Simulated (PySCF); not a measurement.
**Geometry relaxation, with input and output: CH₆Ge₂O**

System: CH₆Ge₂O.
Method: PBE0-D3(BJ)/def2-SVP geometry optimisation, gas phase (PySCF 2.14.0).

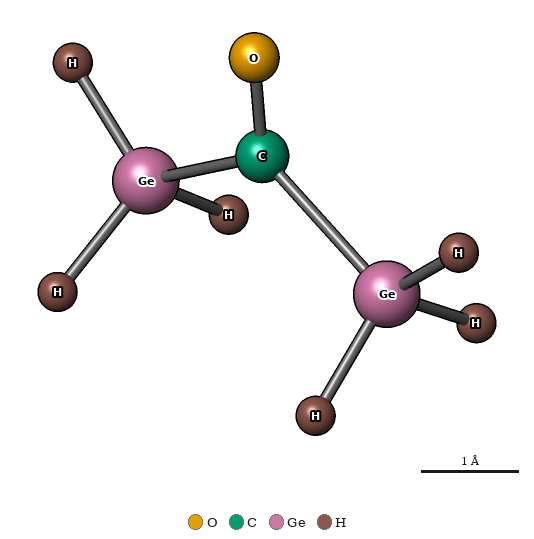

Fig. 1: The input geometry (ball-and-stick view, seen at a tilt). Sticks mark near contacts.

Summary

| quantity | value |
| --- | --- |
| outcome | converged |
| total energy | −4269.635696 hartree |
| dipole moment | 1.64 D |
| point group | C1 |
| hardware | 1 CPU thread, shared host |
| wall time | 33 s |
| peak memory | 0.5 GiB |

The input
```
{"job": {"xc": "PBE0", "basis": "def2-SVP", "d3": "d3bj", "grid": 1, "shake": 0.01, "kind": "geom"}, "charge": 0, "multiplicity": 1}
O      0.091300     2.022780     0.001340
C      0.022420     0.839470    -0.004690
Ge    -1.741190    -0.094430    -0.282310
Ge     1.743050    -0.207290     0.267830
H     -2.826760     0.891040    -0.464080
H     -1.656070    -0.991370    -1.468490
H     -2.010780    -0.981270     0.896050
H      2.027010    -1.033360    -0.944010
H      1.547060    -1.170320     1.424480
H      2.854390     0.703840     0.552840
```

The first line tells a small driver script what to run in PySCF; the rest is the geometry in Å.

Run as:
```bash
OMP_NUM_THREADS=1 python <driver script> task.json out
```

Output
```
step   0  E = -4269.62934801  max force = 0.033173
step   1  E = -4269.63501211  max force = 0.006863
step   2  E = -4269.63567985  max force = 0.001102
step   3  E = -4269.63569156  max force = 0.000459
step   4  E = -4269.63569586  max force = 0.000325
optimisation converged
```

Trajectory as extended XYZ (Å, eV, eV/Å), 5 frames, from step=0 to step=4
```
10
Properties=species:S:1:pos:R:3:forces:R:3 step=0 energy=-116182.53235
O     0.0913    2.0228    0.0013   -0.0969   1.7058  -0.0072
C     0.0224    0.8395   -0.0047    0.3074  -1.4756  -0.0125
Ge   -1.7412   -0.0944   -0.2823    0.7185   0.0375   0.2788
Ge    1.7430   -0.2073    0.2678   -1.2323  -0.3820   0.1663
H    -2.8268    0.8910   -0.4641   -0.7971   0.8150  -0.1095
H    -1.6561   -0.9914   -1.4685    0.1398  -0.5386  -0.8321
H    -2.0108   -0.9813    0.8961   -0.1225  -0.3964   0.6788
H     2.0270   -1.0334   -0.9440    0.1478  -0.4510  -0.7691
H     1.5471   -1.1703    1.4245   -0.0759  -0.2681   0.3611
H     2.8544    0.7038    0.5528    1.0112   0.9534   0.2455
10
Properties=species:S:1:pos:R:3:forces:R:3 step=1 energy=-116182.68648
O     0.2331    2.2565   -0.2015   -0.0242  -0.3222  -0.0206
C     0.1671    1.0522   -0.2075   -0.0461   0.2674   0.0252
Ge   -1.6053    0.1183   -0.4853   -0.2283  -0.0704  -0.0834
Ge    1.8324   -0.0524    0.0844    0.3529   0.0764   0.0007
H    -2.7350    1.1714   -0.6732    0.2441  -0.2351   0.0399
H    -1.4901   -0.8069   -1.7359   -0.0285   0.1847   0.2407
H    -1.8803   -0.7792    0.7562    0.0305   0.1505  -0.2014
H     2.1141   -0.8907   -1.1964   -0.0412   0.1416   0.2162
H     1.5957   -1.0259    1.2683    0.0271   0.1023  -0.1317
H     3.0121    0.9231    0.3888   -0.2863  -0.2951  -0.0857
10
Properties=species:S:1:pos:R:3:forces:R:3 step=2 energy=-116182.70465
O     0.2222    2.2496   -0.2035    0.0211  -0.0321  -0.0047
C     0.1642    1.0478   -0.2038   -0.0373   0.0355   0.0052
Ge   -1.6074    0.1176   -0.4852   -0.0110  -0.0290  -0.0101
Ge    1.8379   -0.0487    0.0854    0.0481   0.0567   0.0026
H    -2.7201    1.1594   -0.6752    0.0209  -0.0036   0.0029
H    -1.4936   -0.7966   -1.7215   -0.0002   0.0089   0.0048
H    -1.8896   -0.7693    0.7431   -0.0076   0.0030   0.0026
H     2.1147   -0.8789   -1.1827   -0.0059   0.0037  -0.0035
H     1.6077   -1.0183    1.2596   -0.0081  -0.0083   0.0101
H     3.0079    0.9039    0.3817   -0.0202  -0.0349  -0.0098
10
Properties=species:S:1:pos:R:3:forces:R:3 step=3 energy=-116182.70497
O     0.2251    2.2511   -0.2032   -0.0236  -0.0060  -0.0081
C     0.1627    1.0499   -0.2017    0.0231  -0.0002   0.0076
Ge   -1.6066    0.1147   -0.4843   -0.0015  -0.0042   0.0029
Ge    1.8375   -0.0458    0.0856    0.0003   0.0070   0.0058
H    -2.7161    1.1574   -0.6774   -0.0049   0.0086  -0.0016
H    -1.4900   -0.7986   -1.7200    0.0040   0.0007  -0.0027
H    -1.8931   -0.7702    0.7442   -0.0019   0.0022   0.0019
H     2.1082   -0.8750   -1.1842   -0.0015  -0.0031  -0.0071
H     1.6056   -1.0167    1.2593   -0.0014  -0.0036   0.0016
H     3.0105    0.8995    0.3795    0.0075  -0.0015  -0.0003
10
Properties=species:S:1:pos:R:3:forces:R:3 step=4 energy=-116182.70508
O     0.2200    2.2497   -0.2043   -0.0022   0.0125  -0.0020
C     0.1624    1.0484   -0.1999    0.0073  -0.0081   0.0006
Ge   -1.6073    0.1138   -0.4835    0.0059  -0.0090   0.0072
Ge    1.8396   -0.0446    0.0862   -0.0167  -0.0086   0.0036
H    -2.7136    1.1595   -0.6796   -0.0032   0.0069  -0.0015
H    -1.4888   -0.7993   -1.7190    0.0003  -0.0035  -0.0036
H    -1.8983   -0.7691    0.7453   -0.0030  -0.0001   0.0000
H     2.1070   -0.8731   -1.1851   -0.0016  -0.0007  -0.0025
H     1.6086   -1.0170    1.2595    0.0007   0.0024  -0.0043
H     3.0144    0.8981    0.3782    0.0126   0.0082   0.0026
```

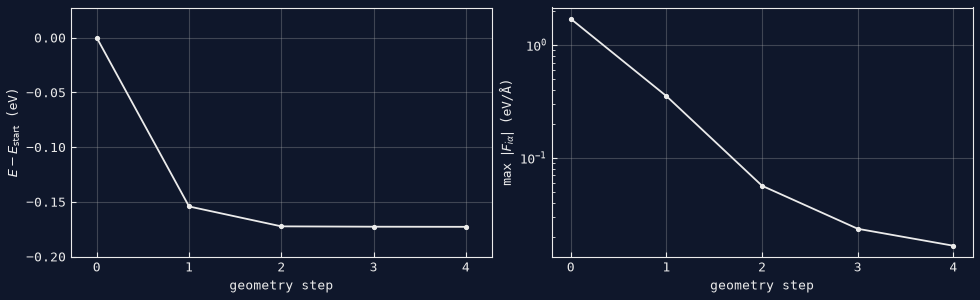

Fig. 2: Progress of the relaxation, step by step (steps are counted from 0).

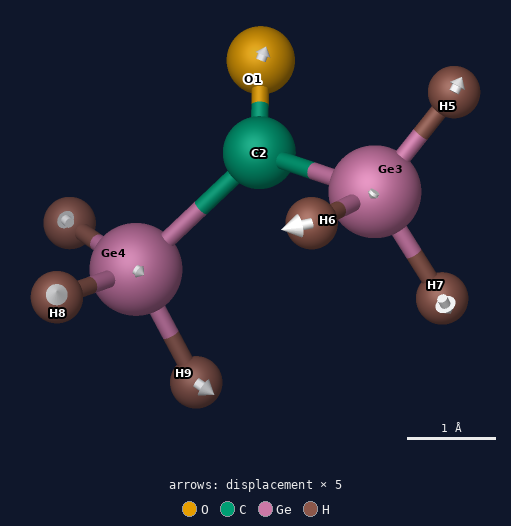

Fig. 3: The starting structure with the displacements as white arrows, magnified 5 times (ball-and-stick view, seen at a tilt). The two geometries are laid on each other by the best rigid fit. After 4 geometry steps the energy has fallen by 0.173 eV. The largest force component goes from 1.7 to 0.017 eV/Å. The largest move after the best rigid fit is that of H6, 0.074 Å. By element the largest moves are H 0.074 Å, O 0.034 Å, Ge 0.025 Å, C 0.015 Å. Distances before and after: Ge4–H10 1.465 → 1.534 Å, Ge3–H5 1.477 → 1.535 Å, Ge3–H6 1.490 → 1.541 Å, Ge3–H7 1.499 → 1.541 Å. Among the angles that change: O1–C2–Ge4 117.7° → 120.0°, H6–Ge3–H7 106.3° → 108.3°. (Atoms are counted from 1 in the order of the input.)

Hardware used: one thread of Arm Neoverse V1. The machine was shared with other jobs.
